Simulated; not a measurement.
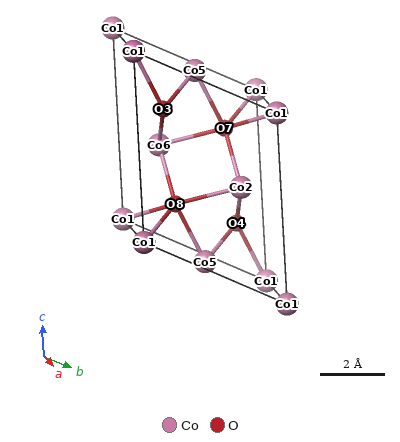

**Figure 1.** The structure as given in the input (ball-and-stick view of the reduced cell, seen slightly off an axis; atoms are numbered from 1 in the order of the input). An atom can appear more than once, as a periodic image. Near neighbours in the periodic cell (some may lie outside the picture): Co has 6 O at 2.15 Å; O has 6 Co at 2.15 Å.

CoO: single-point calculation

- system: CoO (P6₃/mmc, 8 atoms in the cell)
- method: DFT r2SCAN+U, scalar-relativistic, plane waves, PAW, Ueff = 3.32 eV on Co d

The structure was built on a prototype by a generator; it need not be a known phase. The run did not end well. It belongs to a series of runs on one base structure; here: ferromagnetic, doubled cell. Figures and captions count atoms from 1; the log counts them from 0 in places.

Input
```yaml
crystal:
  lattice:
    - [2.9606032929, 0.0, 0.0]
    - [-1.4803016464, 2.5639576622, 5.2194483479]
    - [0.0, 0.0, 10.4388966958]
  atoms:
    - { symbol: Co, position: [0.0, 0.0, 1.0], spin: 3.0 }
    - { symbol: Co, position: [0.0, 0.0, 0.25], spin: 3.0 }
    - { symbol: O, position: [0.3333333333, 0.6666666667, 0.7916666667] }
    - { symbol: O, position: [0.6666666667, 0.3333333333, 0.2083333333] }
    - { symbol: Co, position: [0.0, 0.0, 0.5], spin: 3.0 }
    - { symbol: Co, position: [0.0, 0.0, 0.75], spin: 3.0 }
    - { symbol: O, position: [0.3333333333, 0.6666666667, 0.2916666667] }
    - { symbol: O, position: [0.6666666667, 0.3333333333, 0.7083333333] }
basis:
  ecutwfc: 500
kpoints:
  mp_grid: { grid: [10, 10, 10] }
hamiltonian:
  xc: r2scan
  hubbard: { sites: [{ species: Co, l: d, u_eff: 3.32 }] }
scf:
  occupations: { method: gaussian, width: 0.02 }
output:
  forces: true
  stress: true
  eigenvalues: true
  populations: true
magnetization:
  spin_polarized: true
```

Launch command:
```bash
dft run input.yaml --threads 1 --pin off --max-ram 2560MiB --backend cpu --events-out ev --progress --plain --runs-dir out
```

Output
```
basis.fft_grid_basis auto: the FFT boxes are laid along the combinations [[1, 0, 0], [0, 1, 0], [-1, -2, 1]] of the cell's own vectors, 2.961, 6.001 and 5.128 Å long. The dense box has 24×45×40 points. Along the cell's own vectors, as sized, it would have 24×45×80, 2.00 times as many. basis.fft_grid_basis: typed keeps the cell's own vectors: state it where this run's energies or levels are differenced outside the engine with another run's, or held beside a run that keeps those vectors.
Co: projections on atomic orbitals take those of the free atom [Ne] 3s2 3p6 3d7 4s2, of charge +0.00 (hamiltonian.pseudopotentials.projection_atoms); the dataset's partial waves leave at most 1.4e-6 of an orbital's norm unspanned inside its sphere
O: projections on atomic orbitals take those of the free atom [He] 2s2 2p4, of charge +0.00 (hamiltonian.pseudopotentials.projection_atoms); the dataset's partial waves leave at most 1.9e-8 of an orbital's norm unspanned inside its sphere
Engine: dft, x86_64-unknown-linux-gnu
Pseudopotentials: kind: paw
Pseudopotential: Co, paw, valence charge 17, recommended cutoff 500 eV (meta_gga), Co.paw
Pseudopotential: O, paw, valence charge 6, recommended cutoff 500 eV (meta_gga), O.paw
Functional definition: r2SCAN
  parameter k0 = 0.174
  parameter k1 = 0.065
  parameter a1 = 4.9479
  exchange = r2scan_x(k0 = k0, k1 = k1, a1 = a1)
  correlation = r2scan_c
Crystal: 8 atoms, lattice volume = 79.240 Å³
Basis set: ecut = 500 eV, 2015 PW (Γ), FFT grids on a1, a2, −a1−2a2+a3, exchange–correlation on 96×180×160 points (64 copies of the dense FFT grid, shifted against one another)
Bands: 63, of which v1, the nominal top of the filled ones, is band 46 counted from 1 (45 counted from 0)
Symmetry: 16 space group operations
Space group: P63/mmc (ITA 194), of the structure as read, at distance tolerance 4.3e-5 Å
Magnetic group: BNS 194.263 (UNI 1493), of the structure as read, at distance tolerance 4.3e-5 Å
k-points: 171 of 1000
Non-local potential: Co, projectors of the file, l = 0: 3, l = 1: 2, l = 2: 3, l = 3: 1
Non-local potential: O, projectors of the file, l = 0: 2, l = 1: 2, l = 2: 1
PAW form: soft (Blöchl's): semilocal exchange-correlation on the pseudo side does not see the compensation charge
PAW frozen core: Co, regenerated for the run's functional (the file was generated under x = pbe(κ = 0.804, μ = 0.2195149727645171), c = pbe(β = 0.06672455060314922))
PAW frozen core: O, regenerated for the run's functional (the file was generated under x = pbe(κ = 0.804, μ = 0.2195149727645171), c = pbe(β = 0.06672455060314922))
PAW one-centre angular grid: Co, 590 points (default); XC on 160 Gauss nodes
PAW one-centre angular grid: O, 302 points (default); XC on 160 Gauss nodes
Initial density: superposition of atomic densities (chi_scale 0.1, normalization cell, long waves kept (reshape's long-wave potential 0.00 eV rms))
Starting moments: Σ|m| = 12 μB on 4 of 8 sites
Initial wavefunctions: pseudopotential atomic-orbital guess
Functional: x = r2scan, c = r2scan; τ floored in thin density (d = 2e-4 eV/Å³)
SCF iter   1: F=—  HF=-22791.902466 eV  |F-HF|=—  |Δ(HF+E_count)|=         —  Δρ=2.80e-1 (↑9.22e-2 ↓2.80e-1)  dr2=8.29e1  dr2_τ=1.08e0  dr2_m=7.79e0  M=7.914 μB ∫|m|=7.914 μB  β_m=0.30  ethr=3.10e-3  ⟨swp⟩=5.7  Hψ=73987  notcnv=0  defer=16
preconditioner: auto → Kerker (q_TF=auto, 2.797 Å⁻¹)  [metal: Δε(μ)=0.001 eV  Ē_g=13.277 eV  σ=0.020 eV  W_gap=0.03  n_scr=38 (ndim 8)  ℏωp=32.3 eV  f_vac=0.000  D(μ)=23.34/eV (n_scr^D=498)]
spin=Collinear: Kerker preconditioning applied to the charge; magnetization (m = ρ↑ − ρ↓) channel mixes plain (no charge-response kernel on spin).
SCF iter   2: F=—  HF=-22787.253557 eV  |F-HF|=—  |Δ(HF+E_count)|=    4.65e0  Δρ=8.45e-2 (↑5.22e-2 ↓8.45e-2)  dr2=2.57e0  dr2_τ=4.95e-1  dr2_m=2.13e0  M=12.000 μB ∫|m|=12.005 μB  β_m=1.00  ethr=3.10e-3  ⟨swp⟩=3.0  Hψ=46243  notcnv=0  defer=3018  κ⁻¹=1.0e0(r=1)
SCF iter   3: F=—  HF=-22789.043078 eV  |F-HF|=—  |Δ(HF+E_count)|=    1.79e0  Δρ=3.84e-2 (↑3.26e-2 ↓3.84e-2)  dr2=1.28e0  dr2_τ=4.91e-2  dr2_m=9.92e-2  M=12.000 μB ∫|m|=12.080 μB  β_m=1.00  ethr=2.79e-3  ⟨swp⟩=2.8  Hψ=39918  notcnv=0  defer=2779  κ⁻¹=1.0e-3(r=2)
SCF iter   4: F=—  HF=-22791.238844 eV  |F-HF|=—  |Δ(HF+E_count)|=    2.20e0  Δρ=2.14e-2 (↑1.23e-2 ↓2.14e-2)  dr2=2.83e-1  dr2_τ=1.05e-2  dr2_m=3.26e-2  M=12.000 μB ∫|m|=12.100 μB  β_m=1.20  ethr=1.39e-3  ⟨swp⟩=2.5  Hψ=37610  notcnv=0  defer=2792
Mixer restart at iter 4: flushing history
spin-set hold released at iteration 4 (site moments contracting): the magnetisation degrees of freedom join the quasi-Newton model from the next iteration; the mixer history was flushed
SCF iter   5: F=—  HF=-22792.640359 eV  |F-HF|=—  |Δ(HF+E_count)|=    1.40e0  Δρ=1.94e-2 (↑1.25e-2 ↓1.94e-2)  dr2=2.21e-1  dr2_τ=4.97e-3  dr2_m=1.43e-2  M=12.000 μB ∫|m|=12.115 μB  β_m=1.20  ethr=3.08e-4  ⟨swp⟩=2.8  Hψ=34568  notcnv=0  defer=2776  κ⁻¹=1.0e0(r=1)
SCF iter   6: F=—  HF=-22794.130464 eV  |F-HF|=—  |Δ(HF+E_count)|=    1.49e0  Δρ=1.38e-2 (↑1.27e-2 ↓1.38e-2)  dr2=1.97e-1  dr2_τ=3.35e-3  dr2_m=2.94e-3  M=12.000 μB ∫|m|=12.105 μB  β_m=1.20  ethr=2.41e-4  ⟨swp⟩=2.7  Hψ=39348  notcnv=0  defer=2719  κ⁻¹=2.1e-1(r=2)
SCF iter   7: F=—  HF=-22795.195575 eV  |F-HF|=—  |Δ(HF+E_count)|=    1.07e0  Δρ=5.74e-3 (↑5.12e-3 ↓5.74e-3)  dr2=3.13e-2  dr2_τ=1.33e-3  dr2_m=1.50e-3  M=12.000 μB ∫|m|=12.066 μB  β_m=1.20  ethr=2.15e-4  ⟨swp⟩=2.5  Hψ=37278  notcnv=0  defer=2699  κ⁻¹=3.0e-2(r=3)
SCF iter   8: F=—  HF=-22795.275821 eV  |F-HF|=—  |Δ(HF+E_count)|=   8.02e-2  Δρ=4.85e-3 (↑3.57e-3 ↓4.85e-3)  dr2=1.68e-2  dr2_τ=6.31e-4  dr2_m=4.60e-4  M=12.000 μB ∫|m|=12.066 μB  β_m=1.20  ethr=3.40e-5  ⟨swp⟩=2.2  Hψ=28564  notcnv=0  defer=2710  κ⁻¹=1.0e-2(r=4)
SCF iter   9: F=—  HF=-22795.302320 eV  |F-HF|=—  |Δ(HF+E_count)|=   2.65e-2  Δρ=3.23e-3 (↑2.67e-3 ↓3.23e-3)  dr2=7.48e-3  dr2_τ=2.35e-4  dr2_m=7.14e-4  M=12.000 μB ∫|m|=12.067 μB  β_m=1.20  ethr=1.82e-5  ⟨swp⟩=2.2  Hψ=32134  notcnv=0  defer=2710  κ⁻¹=3.7e-3(r=5)
SCF iter  10: F=—  HF=-22795.327778 eV  |F-HF|=—  |Δ(HF+E_count)|=   2.55e-2  Δρ=1.88e-3 (↑1.59e-3 ↓1.88e-3)  dr2=3.53e-3  dr2_τ=2.97e-5  dr2_m=5.91e-5  M=12.000 μB ∫|m|=12.063 μB  β_m=1.20  ethr=8.13e-6  ⟨swp⟩=2.1  Hψ=37044  notcnv=0  defer=2710  κ⁻¹=2.2e-3(r=6)
SCF iter  11: F=—  HF=-22795.331085 eV  |F-HF|=—  |Δ(HF+E_count)|=   3.31e-3  Δρ=1.44e-3 (↑1.10e-3 ↓1.44e-3)  dr2=2.56e-3  dr2_τ=1.86e-5  dr2_m=5.11e-5  M=12.000 μB ∫|m|=12.062 μB  β_m=1.20  ethr=3.83e-6  ⟨swp⟩=2.6  Hψ=33172  notcnv=0  defer=2701  κ⁻¹=5.7e-4(r=7)
SCF iter  12: F=—  HF=-22795.331187 eV  |F-HF|=—  |Δ(HF+E_count)|=   1.01e-4  Δρ=4.06e-4 (↑3.26e-4 ↓4.06e-4)  dr2=2.84e-4  dr2_τ=3.98e-6  dr2_m=1.72e-5  M=12.000 μB ∫|m|=12.064 μB  β_m=1.20  ethr=2.79e-6  ⟨swp⟩=2.0  Hψ=34310  notcnv=0  defer=2701  κ⁻¹=1.6e-4(r=8)
SCF iter  13: F=—  HF=-22795.331142 eV  |F-HF|=—  |Δ(HF+E_count)|=   4.47e-5  Δρ=4.46e-4 (↑2.69e-4 ↓4.46e-4)  dr2=1.38e-4  dr2_τ=4.36e-6  dr2_m=1.72e-5  M=12.000 μB ∫|m|=12.064 μB  β_m=1.20  ethr=3.08e-7  ⟨swp⟩=2.0  Hψ=34778  notcnv=0  defer=2698  κ⁻¹=4.6e-5(r=8)
SCF iter  14: F=—  HF=-22795.331428 eV  |F-HF|=—  |Δ(HF+E_count)|=   2.86e-4  Δρ=1.64e-4 (↑1.57e-4 ↓1.64e-4)  dr2=4.37e-5  dr2_τ=1.14e-6  dr2_m=4.96e-7  M=12.000 μB ∫|m|=12.064 μB  β_m=1.20  ethr=1.51e-7  ⟨swp⟩=2.0  Hψ=34613  notcnv=0  defer=2698  κ⁻¹=1.6e-5(r=8)
SCF iter  15: F=—  HF=-22795.331449 eV  |F-HF|=—  |Δ(HF+E_count)|=   2.17e-5  Δρ=8.91e-5 (↑7.69e-5 ↓8.91e-5)  dr2=1.57e-5  dr2_τ=3.71e-7  dr2_m=1.81e-7  M=12.000 μB ∫|m|=12.063 μB  β_m=1.20  ethr=4.75e-8  ⟨swp⟩=2.4  Hψ=35470  notcnv=0  defer=2698  κ⁻¹=1.5e-4(r=8)
SCF iter  16: F=—  HF=-22795.331447 eV  |F-HF|=—  |Δ(HF+E_count)|=   2.15e-6  Δρ=3.26e-5 (↑3.05e-5 ↓3.26e-5)  dr2=2.47e-6  dr2_τ=3.44e-8  dr2_m=5.05e-8  M=12.000 μB ∫|m|=12.063 μB  β_m=1.20  ethr=1.71e-8  ⟨swp⟩=2.6  Hψ=34319  notcnv=0  defer=2698  κ⁻¹=9.5e-5(r=8)
SCF iter  17: F=—  HF=-22795.331448 eV  |F-HF|=—  |Δ(HF+E_count)|=   9.22e-7  Δρ=2.67e-5 (↑2.60e-5 ↓2.67e-5)  dr2=1.02e-6  dr2_τ=3.21e-8  dr2_m=1.32e-8  M=12.000 μB ∫|m|=12.063 μB  β_m=1.20  ethr=2.69e-9  ⟨swp⟩=2.6  Hψ=30389  notcnv=0  defer=2698  κ⁻¹=3.2e-5(r=8)
```

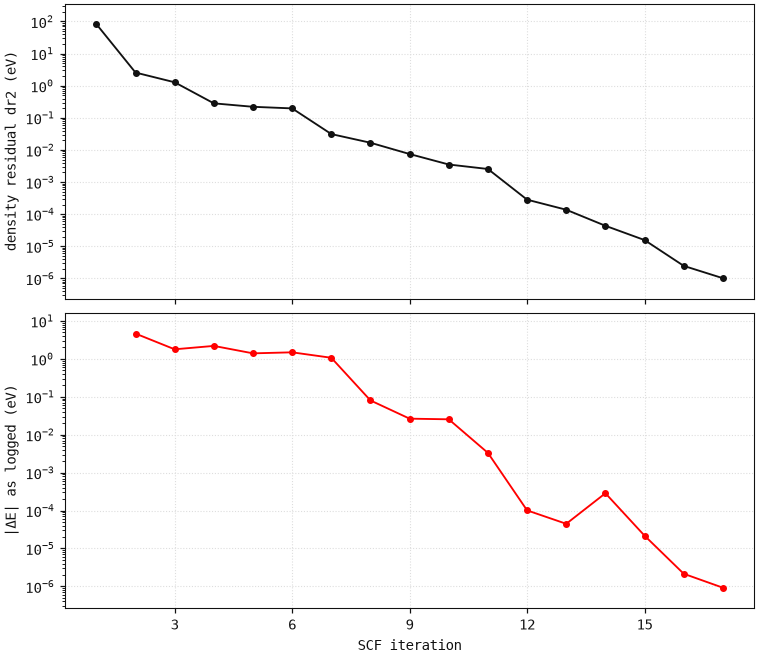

**Figure 2.** Convergence of the self-consistent field: density residual dr2 and size of the energy change against the SCF iteration. The run ended after 17 iterations.

Outcome

| quantity | value |
| --- | --- |
| outcome | stopped at the time limit |
| space group (tolerance 0.01 Å) | P6₃/mmc (194) |
| hardware | 1 thread of AMD EPYC (Zen 3), 32 GiB of memory available, shared host |
| wall time | 4.7 min |
| peak memory | 2 GiB |

Diagnosis

The run was cut off by its time limit, so the output is incomplete. The electronic state found may not be the lowest one.
